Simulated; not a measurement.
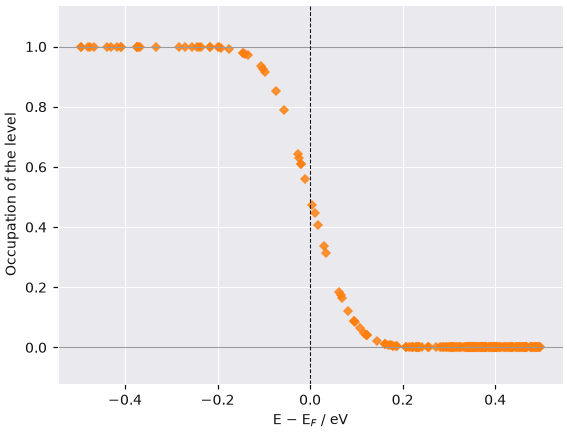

Occupations of the one-electron levels of the k mesh against their energy, from a run on Li$_{5}$Gd$_{3}$, space group R-3m (No. 166), 8 atoms in the cell, with the program.

Name the smearing function and its width.

Answer. Gaussian smearing with a width of 0.1 eV. The occupations stay between 0 and 1 and die off fast, as an error function; the slope at the Fermi level is 1/(√π × width).

Timing: the run behind this (8 atoms in its input) needed 86 s of wall time on one thread of Arm Neoverse V2. The host was shared, and the program was a development build.
